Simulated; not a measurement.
# NO on Ta(100): change of the work function

Aim: the work function of Ta(100) at several coverages of NO (top site), and the dipole that each adsorbate carries.

Program: an electronic-structure code. Level of theory: plane-wave DFT, PBE, built-in PAW, in the first sound run; inputs show where later runs differ. Results are calculated unless marked as measured.

### 1. Set-up

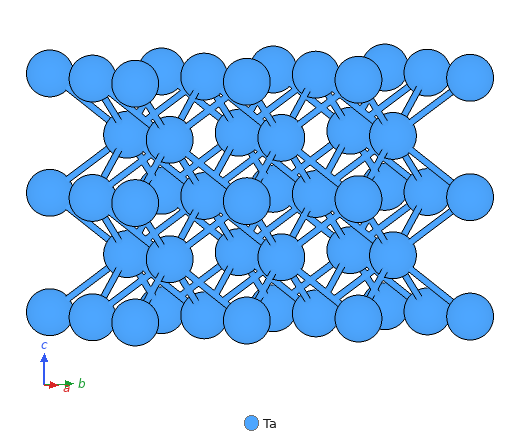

The cell as given, from the side, with the c axis up (tantalum blue). 2×3×1 cells are drawn. Some periodic images of atoms are drawn too.

The cell holds 5 atoms: 5 Ta. Its edges and angles: a = 3.310 Å, b = 3.310 Å, c = 24.620 Å, α = 90.0°, β = 90.0°, γ = 90.0°. Vacuum lies along c.

### 2. The clean slab

The bare slab comes first, as the zero from which every change is counted. The two lowest layers are held at bulk places and the upper ones relax. The dipole correction removes the false field that a one-sided slab makes across the periodic vacuum, so each face gets a flat vacuum level of its own.

The input, input.yaml:

```yaml
crystal:
  lattice:
    - [3.31, 0.0, 0.0]
    - [0.0, 3.31, 0.0]
    - [0.0, 0.0, 24.62]
  atoms:
    - { symbol: Ta, position: [0.0, 0.0, 0.3655564582] }
    - { symbol: Ta, position: [0.5, 0.5, 0.4327782291] }
    - { symbol: Ta, position: [0.0, 0.0, 0.5] }
    - { symbol: Ta, position: [0.5, 0.5, 0.5672217709] }
    - { symbol: Ta, position: [0.0, 0.0, 0.6344435418] }
kpoints:
  mp_grid: { grid: [9, 9, 1] }
hamiltonian:
  xc: pbe
scf:
  occupations: { method: fermi_dirac, width: 0.1 }
  convergence: { dr2_threshold: 1.0e-08 }
efield:
  axis: 3
  dipole_correction: true
  ramp_position: 0.97
  ramp_width: 0.06
relax:
  f_tol: 0.02
  max_steps: 60
  constraints: [{ sites: [0, 1] }]
output:
  write_potential: true
  write_density: true
  volumetric_format: npy
```

Run with:

```
dft run input.yaml --threads 4 --pin off --max-ram 12288MiB --backend cpu --events-out ev --progress --plain --runs-dir out
```

Numbers of over 12 decimals in the logs are rounded to 6 here.

Output:

```text
Engine: dft, x86_64-unknown-linux-gnu
Pseudopotentials: kind: paw
Pseudopotential: Ta, paw, valence charge 13, recommended cutoff 420 eV (normal), Ta.paw
Functional definition: PBE
  parameter kappa = 0.804
  parameter beta = 0.066725
  exchange = pbe_x(kappa = kappa, mu = beta*pi^2/3)
  correlation = pbe_c(beta = beta)
Crystal: 5 atoms, lattice volume = 269.739 Å³
Basis set: ecut = 420 eV, 5323 PW (Γ), exchange–correlation on 48×48×360 points (8 copies of the dense FFT grid, shifted against one another)
Bands: 39, of which v1, the nominal top of the filled ones, is band 33 counted from 1 (32 counted from 0)
Symmetry: 8 space group operations
k-points: 15 of 81
Non-local potential: Ta, projectors of the file, l = 0: 3, l = 1: 2, l = 2: 2, l = 3: 1
PAW form: soft (Blöchl's): semilocal exchange-correlation on the pseudo side does not see the compensation charge
PAW one-centre angular grid: Ta, 590 points (default); XC on 64 Gauss nodes
Initial density: superposition of atomic densities (neutral atoms: chi_scale 0, normalization atom), corrected by the library's trained network
Initial wavefunctions: pseudopotential atomic-orbital guess
Functional: x = pbe(κ = 0.804, μ = 0.219515), c = pbe(β = 0.066725)
SCF iter   1: F=—  HF=-49657.671416 eV  |F-HF|=—  |Δ(HF+E_count)|=         —  Δρ=7.64e-3  dr2=2.10e0  ethr=1.77e-3  p=0.000 e·Å  D=9.89e-14 V/Å  ΔV_dip=-0.00 eV  dr2_dipole=9.21e-8  V_vac-E_F(+/−)=4.07/4.07 eV  ⟨swp⟩=8.3  Hψ=2783  notcnv=0
efield: sawtooth ramp at fractional position 0.9700 (set: `efield.ramp_position`, or a place that a band, a saddle search or an elastic batch's reference lends), width 0.0600; the density the first Hamiltonian is built on has a dipole p = 0.000 e·Å; the dipole correction subtracts the counter field D = 9.89e-14 V/Å, which shifts the + side's vacuum level by -0.00 eV against the − side's; the planar-averaged density in the ramp window peaks in size at 2.5e-5 e/Å³
preconditioner: auto → LDOS  [metal: Δε(μ)=0.050 eV  Ē_g=3.326 eV  σ=0.100 eV  W_gap=0.12  n_scr=44 (ndim 8)  ℏωp=11.3 eV  f_vac=0.563  D(μ)=5.05/eV (n_scr^D=14)  β→1.0]
SCF iter   2: F=—  HF=-49657.604777 eV  |F-HF|=—  |Δ(HF+E_count)|=   6.66e-2  Δρ=4.13e-3  dr2=6.09e-1  ethr=1.77e-3  p=-0.000 e·Å  D=-1.68e-5 V/Å  ΔV_dip=0.00 eV  dr2_dipole=2.67e-8  V_vac-E_F(+/−)=3.87/3.87 eV  ⟨swp⟩=3.2  Hψ=844  notcnv=0
SCF iter   3: F=—  HF=-49657.585843 eV  |F-HF|=—  |Δ(HF+E_count)|=   1.89e-2  Δρ=6.42e-4  dr2=3.06e-3  ethr=9.36e-4  p=-0.000 e·Å  D=-5.33e-6 V/Å  ΔV_dip=0.00 eV  dr2_dipole=1.03e-9  V_vac-E_F(+/−)=3.94/3.94 eV  ⟨swp⟩=1.8  Hψ=629  notcnv=0
SCF iter   4: F=—  HF=-49657.586923 eV  |F-HF|=—  |Δ(HF+E_count)|=   1.08e-3  Δρ=2.50e-4  dr2=4.88e-4  ethr=4.71e-6  p=-0.000 e·Å  D=-1.10e-6 V/Å  ΔV_dip=0.00 eV  dr2_dipole=1.87e-10  V_vac-E_F(+/−)=3.94/3.94 eV  ⟨swp⟩=2.7  Hψ=830  notcnv=0
SCF iter   5: F=—  HF=-49657.586953 eV  |F-HF|=—  |Δ(HF+E_count)|=   2.98e-5  Δρ=7.03e-5  dr2=3.83e-5  ethr=7.50e-7  p=-0.000 e·Å  D=-4.89e-7 V/Å  ΔV_dip=0.00 eV  dr2_dipole=1.47e-10  V_vac-E_F(+/−)=3.95/3.95 eV  ⟨swp⟩=2.0  Hψ=792  notcnv=0
SCF iter   6: F=—  HF=-49657.586962 eV  |F-HF|=—  |Δ(HF+E_count)|=   8.65e-6  Δρ=1.81e-5  dr2=8.55e-6  ethr=5.90e-8  p=-0.000 e·Å  D=-1.58e-7 V/Å  ΔV_dip=0.00 eV  dr2_dipole=1.00e-11  V_vac-E_F(+/−)=3.95/3.95 eV  ⟨swp⟩=2.3  Hψ=888  notcnv=0
SCF iter   7: F=—  HF=-49657.587032 eV  |F-HF|=—  |Δ(HF+E_count)|=   7.04e-5  Δρ=6.55e-6  dr2=3.30e-7  ethr=1.31e-8  p=-0.000 e·Å  D=-3.43e-8 V/Å  ΔV_dip=0.00 eV  dr2_dipole=3.76e-13  V_vac-E_F(+/−)=3.95/3.95 eV  ⟨swp⟩=2.0  Hψ=741  notcnv=0
SCF iter   8: F=—  HF=-49657.587032 eV  |F-HF|=—  |Δ(HF+E_count)|=   6.89e-8  Δρ=1.81e-6  dr2=2.43e-8  ethr=5.08e-10  p=-0.000 e·Å  D=-8.33e-9 V/Å  ΔV_dip=0.00 eV  dr2_dipole=5.45e-14  V_vac-E_F(+/−)=3.95/3.95 eV  ⟨swp⟩=2.6  Hψ=1154  notcnv=0
SCF iter   9: F=-49657.587032 eV  HF=-49657.587032 eV  |F-HF|=6.98e-10  |Δ(HF+E_count)|=   2.44e-8  Δρ=5.89e-7  dr2=2.20e-9  ethr=1.54e-11  p=-0.000 e·Å  D=-8.02e-9 V/Å  ΔV_dip=0.00 eV  dr2_dipole=2.50e-14  V_vac-E_F(+/−)=3.95/3.95 eV  ⟨swp⟩=10.7  Hψ=4350  notcnv=0
SCF 1 converged in 9 iterations: F = -49657.587032 eV  dr2 = 2.20e-9
  greatest PAW one-centre occupation: 0.999 electrons in one spin orbital (limit 2), on the Ta atom at site 3 (counted from 0), in its partial waves of l = 0
relax step   1: F+E_penalty+E_count = -49657.58703238 eV  Δ(F+E_penalty+E_count) = +0.000e0 eV  max|allowed force component| = 1.426e0 eV/Å  Δτ_max = 0.0000 Å  (9 SCF iters, accepted)
Initial density: handed on by an earlier stage of this run
Initial wavefunctions: those handed on with the density
SCF iter   1: F=—  HF=-49657.969401 eV  |F-HF|=—  |Δ(HF+E_count)|=         —  Δρ=1.66e-2  dr2=7.26e0  ethr=3.10e-3  p=-0.000 e·Å  D=-6.69e-7 V/Å  ΔV_dip=0.00 eV  dr2_dipole=1.39e0  V_vac-E_F(+/−)=4.06/4.06 eV  ⟨swp⟩=7.3  Hψ=1811  notcnv=0
efield: sawtooth ramp at fractional position 0.9700 (set: `efield.ramp_position`, or a place that a band, a saddle search or an elastic batch's reference lends), width 0.0600; the density the first Hamiltonian is built on has a dipole p = -0.000 e·Å; the dipole correction subtracts the counter field D = -6.69e-7 V/Å, which shifts the + side's vacuum level by +0.00 eV against the − side's; the planar-averaged density in the ramp window peaks in size at 3.4e-6 e/Å³
preconditioner: auto → LDOS  [metal: Δε(μ)=0.063 eV  Ē_g=3.414 eV  σ=0.100 eV  W_gap=0.16  n_scr=44 (ndim 8)  ℏωp=11.3 eV  f_vac=0.572  D(μ)=4.70/eV (n_scr^D=12)  β→1.0]
SCF iter   2: F=—  HF=-49657.660142 eV  |F-HF|=—  |Δ(HF+E_count)|=   3.09e-1  Δρ=7.77e-3  dr2=7.41e-1  ethr=3.10e-3  p=0.013 e·Å  D=8.74e-3 V/Å  ΔV_dip=-0.22 eV  dr2_dipole=1.10e-4  V_vac-E_F(+/−)=3.78/4.00 eV  ⟨swp⟩=3.3  Hψ=1042  notcnv=0
SCF iter   3: F=—  HF=-49657.607470 eV  |F-HF|=—  |Δ(HF+E_count)|=   5.27e-2  Δρ=2.60e-3  dr2=1.10e-1  ethr=1.14e-3  p=0.011 e·Å  D=7.59e-3 V/Å  ΔV_dip=-0.19 eV  dr2_dipole=3.04e-3  V_vac-E_F(+/−)=3.79/3.98 eV  ⟨swp⟩=3.0  Hψ=897  notcnv=0
SCF iter   4: F=—  HF=-49657.597521 eV  |F-HF|=—  |Δ(HF+E_count)|=   9.95e-3  Δρ=3.79e-4  dr2=1.59e-3  ethr=1.70e-4  p=0.014 e·Å  D=9.51e-3 V/Å  ΔV_dip=-0.23 eV  dr2_dipole=2.98e-5  V_vac-E_F(+/−)=3.74/3.97 eV  ⟨swp⟩=2.0  Hψ=761  notcnv=0
SCF iter   5: F=—  HF=-49657.597015 eV  |F-HF|=—  |Δ(HF+E_count)|=   5.06e-4  Δρ=1.95e-4  dr2=5.33e-4  ethr=2.45e-6  p=0.017 e·Å  D=1.12e-2 V/Å  ΔV_dip=-0.28 eV  dr2_dipole=2.74e-5  V_vac-E_F(+/−)=3.70/3.97 eV  ⟨swp⟩=3.0  Hψ=973  notcnv=0
[...]
SCF iter   5: F=—  HF=-49657.738042 eV  |F-HF|=—  |Δ(HF+E_count)|=   1.93e-4  Δρ=1.23e-4  dr2=1.31e-4  ethr=1.22e-6  p=0.014 e·Å  D=9.22e-3 V/Å  ΔV_dip=-0.23 eV  dr2_dipole=1.12e-7  V_vac-E_F(+/−)=3.74/3.96 eV  ⟨swp⟩=2.6  Hψ=904  notcnv=0
SCF iter   6: F=—  HF=-49657.738040 eV  |F-HF|=—  |Δ(HF+E_count)|=   1.29e-6  Δρ=4.30e-5  dr2=2.29e-5  ethr=2.02e-7  p=0.012 e·Å  D=8.30e-3 V/Å  ΔV_dip=-0.20 eV  dr2_dipole=9.12e-6  V_vac-E_F(+/−)=3.76/3.96 eV  ⟨swp⟩=2.1  Hψ=788  notcnv=0
SCF iter   7: F=—  HF=-49657.738043 eV  |F-HF|=—  |Δ(HF+E_count)|=   3.02e-6  Δρ=1.02e-5  dr2=1.65e-6  ethr=3.52e-8  p=0.012 e·Å  D=7.97e-3 V/Å  ΔV_dip=-0.20 eV  dr2_dipole=2.97e-8  V_vac-E_F(+/−)=3.76/3.96 eV  ⟨swp⟩=2.1  Hψ=797  notcnv=0
SCF iter   8: F=—  HF=-49657.738115 eV  |F-HF|=—  |Δ(HF+E_count)|=   7.12e-5  Δρ=3.59e-6  dr2=1.21e-7  ethr=2.53e-9  p=0.012 e·Å  D=7.87e-3 V/Å  ΔV_dip=-0.19 eV  dr2_dipole=1.06e-9  V_vac-E_F(+/−)=3.77/3.96 eV  ⟨swp⟩=2.1  Hψ=813  notcnv=0
SCF iter   9: F=—  HF=-49657.738115 eV  |F-HF|=—  |Δ(HF+E_count)|=   2.46e-8  Δρ=1.35e-6  dr2=1.71e-8  ethr=1.54e-11  p=0.012 e·Å  D=7.85e-3 V/Å  ΔV_dip=-0.19 eV  dr2_dipole=5.06e-10  V_vac-E_F(+/−)=3.77/3.96 eV  ⟨swp⟩=11.7  Hψ=4713  notcnv=0
SCF iter  10: F=-49657.738115 eV  HF=-49657.738115 eV  |F-HF|=2.40e-10  |Δ(HF+E_count)|=   9.99e-9  Δρ=3.33e-7  dr2=1.53e-9  ethr=1.54e-11  p=0.012 e·Å  D=7.84e-3 V/Å  ΔV_dip=-0.19 eV  dr2_dipole=2.04e-15  V_vac-E_F(+/−)=3.77/3.96 eV  ⟨swp⟩=10.3  Hψ=4104  notcnv=0
SCF 3 converged in 10 iterations: F = -49657.738115 eV  dr2 = 1.53e-9
relax step   3: F+E_penalty+E_count = -49657.73811457 eV  Δ(F+E_penalty+E_count) = -1.410e-1 eV  max|allowed force component| = 1.827e-1 eV/Å  Δτ_max = 0.1675 Å  (10 SCF iters, accepted)
[...]
relax step   4: F+E_penalty+E_count = -49657.74034035 eV  Δ(F+E_penalty+E_count) = -2.226e-3 eV  max|allowed force component| = 6.699e-2 eV/Å  Δτ_max = 0.0495 Å  (9 SCF iters, accepted)
SCF iter   1: F=—  HF=-49657.742132 eV  |F-HF|=—  |Δ(HF+E_count)|=         —  Δρ=1.17e-3  dr2=3.16e-2  ethr=6.95e-4  p=0.012 e·Å  D=7.86e-3 V/Å  ΔV_dip=-0.19 eV  dr2_dipole=4.08e-3  V_vac-E_F(+/−)=3.77/3.97 eV  ⟨swp⟩=2.1  Hψ=896  notcnv=0
efield: sawtooth ramp at fractional position 0.9700 (set: `efield.ramp_position`, or a place that a band, a saddle search or an elastic batch's reference lends), width 0.0600; the density the first Hamiltonian is built on has a dipole p = 0.012 e·Å; the dipole correction subtracts the counter field D = 7.86e-3 V/Å, which shifts the + side's vacuum level by -0.19 eV against the − side's; the planar-averaged density in the ramp window peaks in size at 2.9e-6 e/Å³
preconditioner: auto → LDOS  [metal: Δε(μ)=0.024 eV  Ē_g=3.350 eV  σ=0.100 eV  W_gap=0.06  n_scr=44 (ndim 8)  ℏωp=11.3 eV  f_vac=0.570  D(μ)=4.85/eV (n_scr^D=14)  β→1.0]
SCF iter   2: F=—  HF=-49657.741657 eV  |F-HF|=—  |Δ(HF+E_count)|=   4.75e-4  Δρ=6.99e-4  dr2=1.37e-2  ethr=4.86e-5  p=0.014 e·Å  D=9.19e-3 V/Å  ΔV_dip=-0.23 eV  dr2_dipole=1.36e-3  V_vac-E_F(+/−)=3.74/3.96 eV  ⟨swp⟩=1.7  Hψ=746  notcnv=0
SCF iter   3: F=—  HF=-49657.741043 eV  |F-HF|=—  |Δ(HF+E_count)|=   6.14e-4  Δρ=1.62e-4  dr2=4.35e-4  ethr=2.10e-5  p=0.012 e·Å  D=8.31e-3 V/Å  ΔV_dip=-0.20 eV  dr2_dipole=5.53e-5  V_vac-E_F(+/−)=3.76/3.96 eV  ⟨swp⟩=2.0  Hψ=660  notcnv=0
SCF iter   4: F=—  HF=-49657.740993 eV  |F-HF|=—  |Δ(HF+E_count)|=   5.03e-5  Δρ=3.98e-5  dr2=2.26e-5  ethr=6.69e-7  p=0.012 e·Å  D=8.25e-3 V/Å  ΔV_dip=-0.20 eV  dr2_dipole=4.36e-6  V_vac-E_F(+/−)=3.76/3.96 eV  ⟨swp⟩=2.3  Hψ=823  notcnv=0
SCF iter   5: F=—  HF=-49657.740999 eV  |F-HF|=—  |Δ(HF+E_count)|=   6.06e-6  Δρ=9.83e-6  dr2=1.27e-6  ethr=3.47e-8  p=0.012 e·Å  D=8.18e-3 V/Å  ΔV_dip=-0.20 eV  dr2_dipole=7.00e-8  V_vac-E_F(+/−)=3.76/3.96 eV  ⟨swp⟩=2.6  Hψ=893  notcnv=0
SCF iter   6: F=—  HF=-49657.741073 eV  |F-HF|=—  |Δ(HF+E_count)|=   7.38e-5  Δρ=2.82e-6  dr2=1.17e-7  ethr=1.96e-9  p=0.012 e·Å  D=8.14e-3 V/Å  ΔV_dip=-0.20 eV  dr2_dipole=5.48e-8  V_vac-E_F(+/−)=3.76/3.96 eV  ⟨swp⟩=2.3  Hψ=877  notcnv=0
SCF iter   7: F=-49657.741073 eV  HF=-49657.741073 eV  |F-HF|=6.91e-10  |Δ(HF+E_count)|=   1.93e-8  Δρ=8.42e-7  dr2=7.70e-9  ethr=1.54e-11  p=0.012 e·Å  D=8.11e-3 V/Å  ΔV_dip=-0.20 eV  dr2_dipole=1.80e-9  V_vac-E_F(+/−)=3.76/3.96 eV  ⟨swp⟩=9.9  Hψ=4705  notcnv=0
SCF 5 converged in 7 iterations: F = -49657.741073 eV  dr2 = 7.70e-9
relax step   5: F+E_penalty+E_count = -49657.74107288 eV  Δ(F+E_penalty+E_count) = -7.325e-4 eV  max|allowed force component| = 8.224e-3 eV/Å  Δτ_max = 0.0188 Å  (7 SCF iters, accepted)
NSCF: frozen V_eff on 15 k-points
the band table was solved once a step of the walk had ended and its energy, with any forces and stress, was formed, with the checks that follow a solve (2707 applications of the Hamiltonian). They found nothing against the state; the energy, forces and stress were not computed again (output.eigenvalues in the input reference)
WARN: The output density's exchange-correlation potential varies sharply where the density is thin. Do not read a vacuum level from v_tot or v_xc, or from such a field of the output density. On a cell that repeats whose density bears no net charge and no dipole along the vacuum's axis use v_es (v_loc + v_h of the components); under efield.dipole_correction with no amplitude use v_es + v_field, which holds any externa [...]
SCF converged after 7 iterations
Free energy (F): -49657.741073 eV
Harris-Foulkes:  -49657.741073 eV  (|F-HF|=6.91e-10)
Internal energy: -49657.577417 eV  (E = F + TS)
E sigma→0 (E₀):  -49657.659245 eV
Entropy (-TS):   -0.163656 eV (-32.731 meV/atom)
Fermi energy:    3.905147 eV
Dipole field:    D = 0.008065 V/Å  (p = 0.012022 e·Å, saw-weighted, corrected)
Work function:   Φ+ = 3.7655 eV   Φ− = 3.9640 eV
Levels:          The Fermi level and band energies are counted from a zero that moves with the ramp; work functions are not
--- Per-component energies (eV) ---
  E_band       = -1498.162823
  E_kinetic    = 1819.863857
  E_local      = -67324.336058  (includes V_loc(G=0)·N_el)
  E_nonlocal   = 73.941549
  E_hartree    = 32753.870033
  E_xc         = -1086.490539
  E_vxc        = -1012.432374  (∫ρ·V_xc dr)
  E_paw        = -41981.997804  (= ΣΔE_a)
  E_vpaw       = -562.968547  (= ΣTr[D̂ρ^β])
  E_aug_tail   = 0.000731  (compensation charges beyond the density's cutoff)
  E_efield     = 0.000048  (sawtooth field / dipole correction)
  E_vefield    = 0.011015  (∫n·V_field dr)
  E_ewald      = 26087.570767
  E_smearing   = -0.163656  (= −TS)
  E_closure    = -0.000000  (closes the sum)
  Σ components = -49657.741073   (vs F -49657.741073, Δ=0.00e0)
--- Forces (eV/Å), atoms counted from 1 ---
  atom   1  Ta     0.00000000     0.00000000     1.36611320
  atom   2  Ta    -0.00000000     0.00000000    -1.35868029
  atom   3  Ta     0.00000000     0.00000000    -0.00822437
  atom   4  Ta    -0.00000000     0.00000000     0.00800363
  atom   5  Ta    -0.00000000     0.00000000    -0.00717341
  max |Σ_I F_I| component: 3.88e-5 eV/Å
--- Band table (eV; the first three rows and the last of 15) ---
  k-point 0: bands = [... 29 lower, 3.9340, 4.3483, 4.3483, 4.4522, 4.5664, 4.5664, 4.9817, 5.0054, ... 2 higher]
  k-point 1: bands = [... 29 lower, 3.8567, 3.8605, 4.0692, 4.1996, 4.5480, 4.6220, 4.7002, 4.9466, ... 2 higher]
  k-point 2: bands = [... 29 lower, 3.2498, 3.4344, 3.6731, 4.0826, 4.2626, 4.3790, 4.9961, 5.3365, ... 2 higher]
  k-point 14: bands = [... 29 lower, 2.6925, 2.7147, 3.5400, 3.7094, 5.5045, 5.6313, 5.8565, 5.8573, ... 2 higher]
--- Relaxed structure (5 steps of the walk, 5 accepted, 0 SCFs on fresh bases) ---
  F+E_penalty+E_count = -49657.74107288 eV   max|allowed force component| = 8.224e-3 eV/Å
  atoms:
    - { symbol: Ta, position: [0.0, 0.0, 0.3655564582] }
    - { symbol: Ta, position: [0.5, 0.5, 0.4327782291] }
    - { symbol: Ta, position: [0, 0.0, 0.500535] }
    - { symbol: Ta, position: [0.5, 0.5, 0.569149] }
    - { symbol: Ta, position: [0, 0.0, 0.627752] }
```

Elapsed: 15 s, on 4 threads of Intel Xeon Platinum 8375C at 2.90GHz (Ice Lake), shared host; peak memory 0.64 GiB; 59 s of CPU time.

Step by step:

```
step  energy less that of the first step (eV)  largest force component (eV/Å)
   1                                   0.0000                          1.4257
   2                                  -0.0100                          1.9585
   3                                  -0.1511                          0.1827
   4                                  -0.1533                          0.0670
   5                                  -0.1540                          0.0082
```

The run keeps the 8 symmetry operations that it works with, so distortions that break them were not tested.

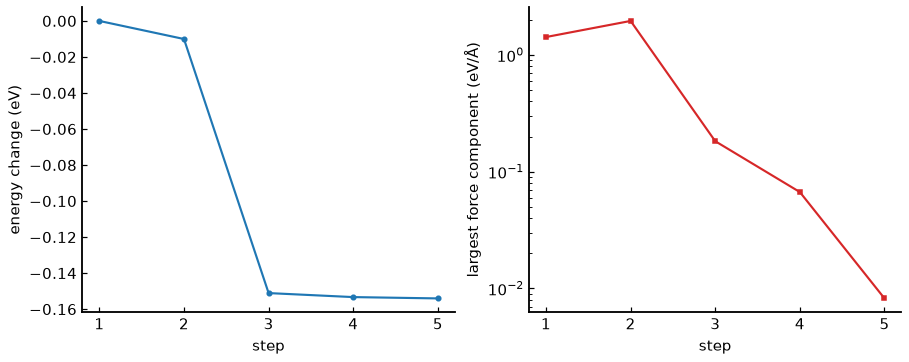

Energy and largest force along the relaxation.

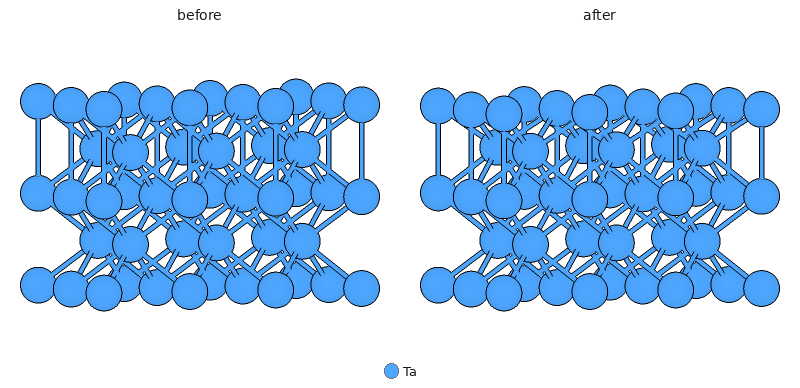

The structure before and after the relaxation, drawn at the same scale.

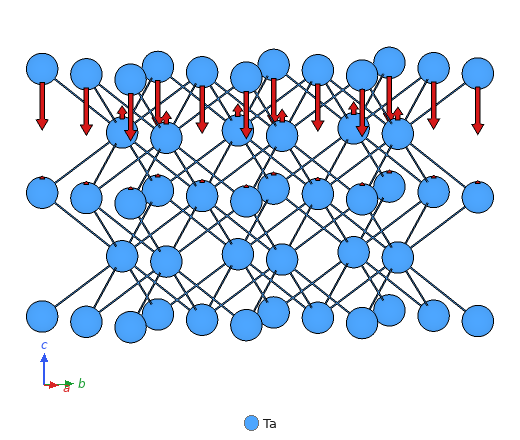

Displacements in the relaxation, exaggerated; the longest in the cell stands for 0.16 Å. 2×3×1 cells are drawn. Some periodic images of atoms are drawn too.

The atoms that moved most (Å):

```
atom     dx     dy      dz  length
 Ta5  0.000  0.000  -0.165   0.165
 Ta4  0.000  0.000   0.047   0.047
 Ta3  0.000  0.000   0.013   0.013
```

Final coordinates:

```xyz
5
Lattice="3.3100 0.0000 0.0000 0.0000 3.3100 0.0000 0.0000 0.0000 24.6200" Properties=species:S:1:pos:R:3
Ta    0.0000    0.0000    9.0000
Ta    1.6550    1.6550   10.6550
Ta    0.0000    0.0000   12.3232
Ta    1.6550    1.6550   14.0124
Ta    0.0000    0.0000   15.4553
```

This step gave:

```yaml
energy_at_zero_smearing: -49657.6592 eV
work_function_upper_face: 3.765 eV
work_function_lower_face: 3.964 eV
dipole_along_the_normal: 0.01202 e·Å
step_between_the_vacuum_levels: -0.1986 eV
```

Running mean over 1.655 Å of the planar mean; the ramp of the sawtooth is left out. The electron's electrostatic potential energy less the Fermi level by z:

```
z (Å)  electron's electrostatic potential energy less the Fermi level (eV)
    4                                                                 3.96
    6                                                                 3.84
    8                                                                -2.61
   10                                                                -10.2
   12                                                                -10.1
   14                                                                -10.7
   16                                                                -6.91
   18                                                                 3.48
   20                                                                 3.76
```

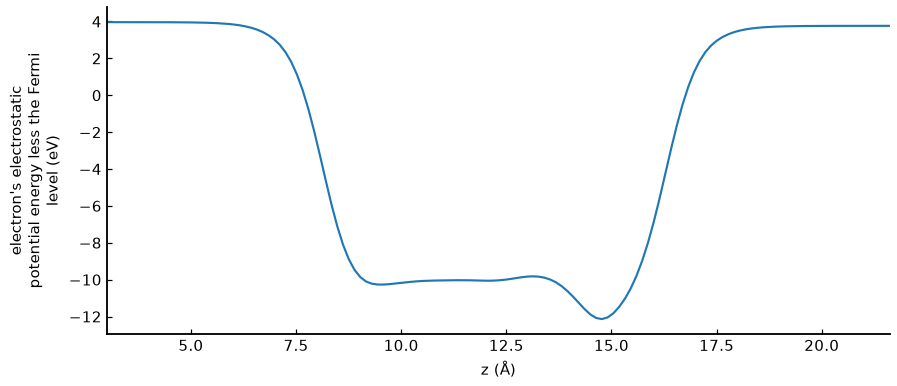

Electron's electrostatic potential energy less the Fermi level against z.

The relaxation took 5 steps and lowered the energy by 0.15 eV; the largest force on the free atoms ends at 0.0082 eV/Å.

The work function of the upper face is 3.77 eV.

(Part 1 of 6 ends here.)

[Logs are printed without paths, hosts, clocks, repeated set-up lines and the standing remarks that a program may print on its own settings, such as how far it seeks lower states.]

[Hosts, paths, dates, database ids (printed as entryN), source tags and the programs' standing remarks are cut or masked in the printed files.]

[Maps of the electrostatic potential energy from the program leave out the sawtooth potential of an applied field or a dipole correction, so their vacuum need not be flat; planar profiles and work functions include it.]
